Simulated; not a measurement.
## Electronic structure of FGaH4O3 in real space

Input

```
crystal:
  periodic: [false, false, false]
  atoms:
    - { symbol: Ga, position_ang: [-0.272985, -0.617928, 0.756572] }
    - { symbol: O, position_ang: [0.335204, 1.12618, -1.813709] }
    - { symbol: O, position_ang: [1.266275, -1.216697, 1.400031] }
    - { symbol: O, position_ang: [-1.514142, -1.682757, 0.085862] }
    - { symbol: H, position_ang: [-0.056604, 1.664739, -1.107128] }
    - { symbol: F, position_ang: [-0.582927, 1.129525, 0.937346] }
    - { symbol: H, position_ang: [1.27921, 1.329064, -1.755731] }
    - { symbol: H, position_ang: [1.766123, -0.531, 1.863219] }
    - { symbol: H, position_ang: [-2.220055, -1.201226, -0.366563] }
basis:
  gaussian: { orbitals: def2-SVP }
hamiltonian:
  xc: b3lyp
  dispersion: d4
relax:
  f_tol: 0.03
  max_steps: 50
output:
  orbitals: {}
```

Run with:

```sh
dft run input.yaml --threads 2 --pin off --max-ram 3072MiB --backend cpu --events-out ev --progress --plain --runs-dir out
```

The fields are those of the relaxed geometry.

Computed with RKS B3LYP-D4/def2-SVP.

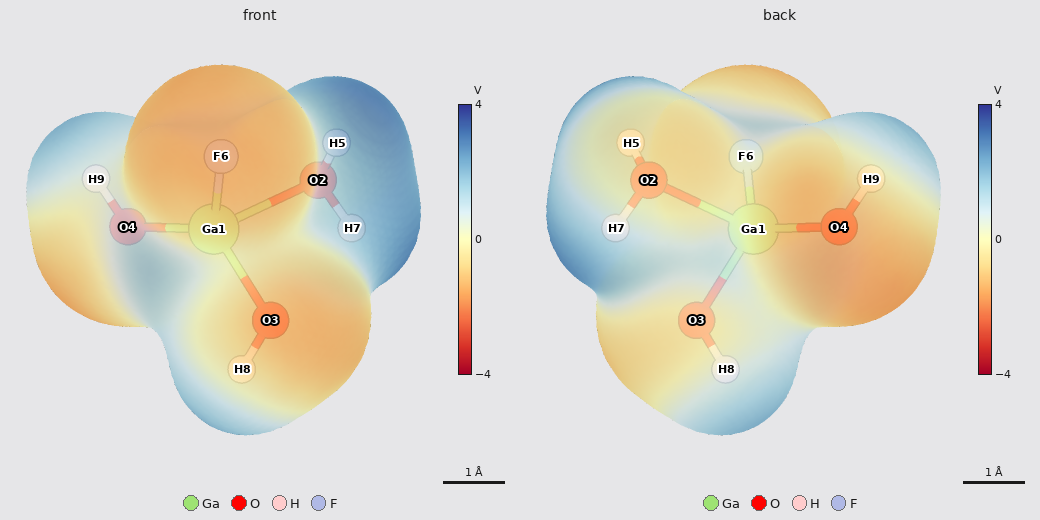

Figure 1. The electrostatic potential painted on the density surface at 0.002 e/bohr³, seen from the front and from behind; red is negative and blue positive.

Q: Which sites attract a positive test charge, and which a negative one?

A: A positive charge is drawn to the negative regions and a negative charge to the positive ones. The most negative region (about −1.7 V) lies over O4, the most positive (about +3.0 V) over H5. O4 is a likely acceptor of a hydrogen bond.

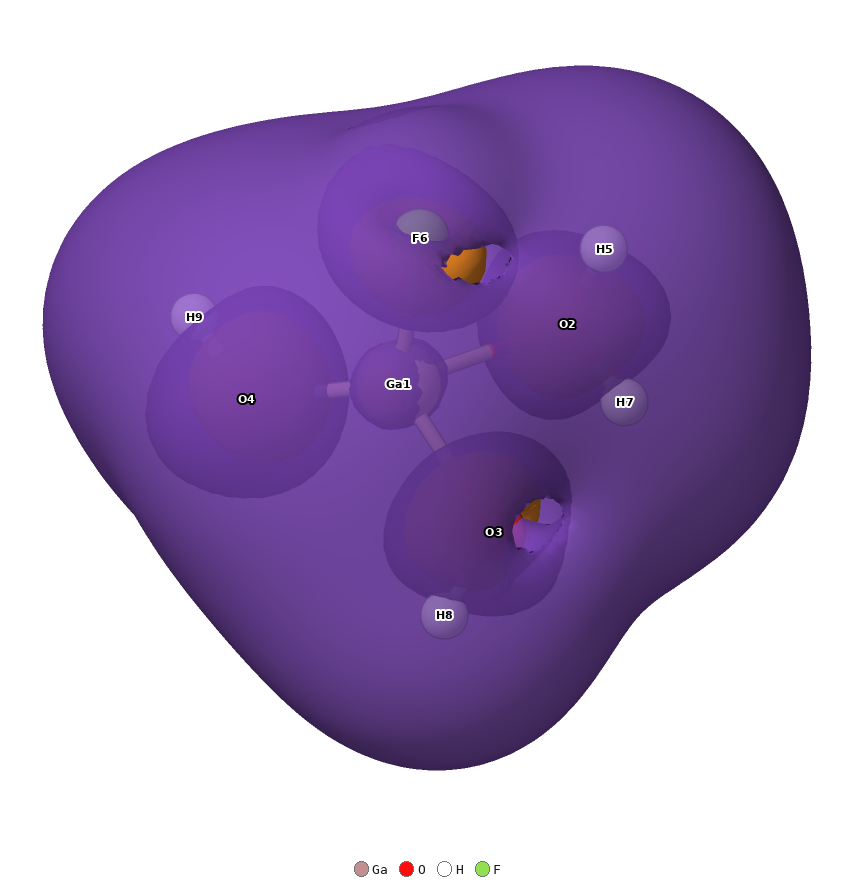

Figure 2. One frontier orbital at ±0.04 Å⁻³ᐟ² (orange and purple are the two phases), seen at a tilt.

Q: Which orbital is it: HOMO or LUMO?

A: The LUMO, at −0.54 eV. It lies mainly on Ga1 (about 35 %), O4 (about 10 %), O2 (about 10 %), O3 (about 10 %), H5 (about 10 %) and H7 (about 10 %).

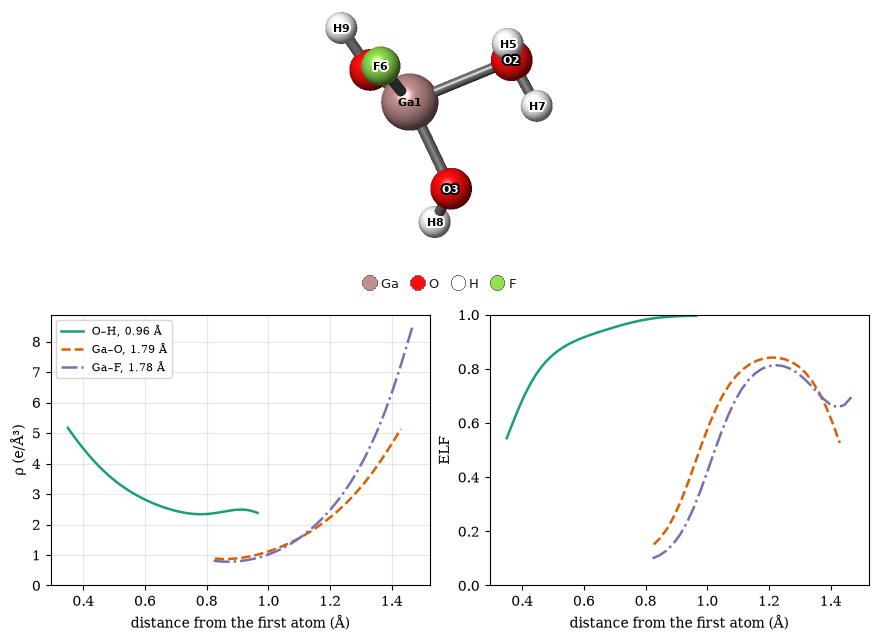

Figure 3. Electron density and ELF along straight lines between neighbouring atoms. The curves leave out the atomic cores. The structure is drawn too.

Q: What can be read from the curves?

A: O–H (0.96 Å): ρ at the midpoint is about 3.6 e/Å³; the ELF climbs to about 1 towards the hydrogen, as it does in any bond to H; a covalent bond by its length.
Ga–O (1.79 Å): ρ at the midpoint is about 0.88 e/Å³; the ELF peaks at about 0.85 in the valence shell of O, 0.6 Å from its nucleus, and is about 0.25 at the midpoint.
Ga–F (1.78 Å): ρ is about 0.79 e/Å³ halfway; the ELF peaks at about 0.80 in the valence shell of F, 0.6 Å from its nucleus, and is about 0.15 at the midpoint.

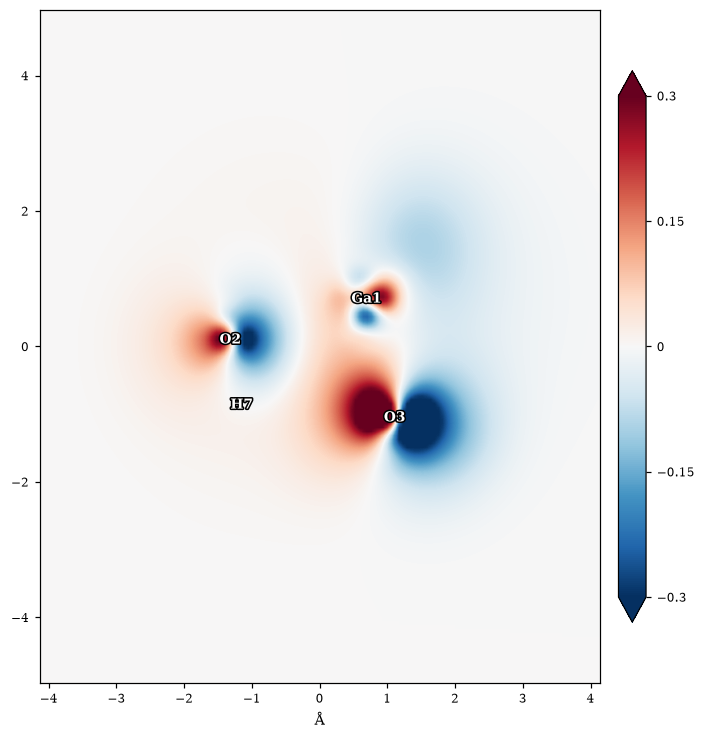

Figure 4. The HOMO−1 on the plane of atoms O2, Ga1 and O3 (values in Å⁻³ᐟ²; the overall sign is arbitrary).

Q: Where does this orbital lie, and at what energy?

A: Its weight (Hirshfeld) is mainly on O3 (about 50 %), O4 (about 30 %) and Ga1 (about 10 %); largely a combination of lone pairs on O3 and O4. Its energy is −8.25 eV.

The B3LYP-D4/def2-SVP relaxation behind this (9 atoms in its input) took 49 s (wall time) on 2 threads of Intel Xeon 6975P-C (Granite Rapids), with a peak memory of 0.27 GiB. The host was shared with other jobs. The program was a development build.
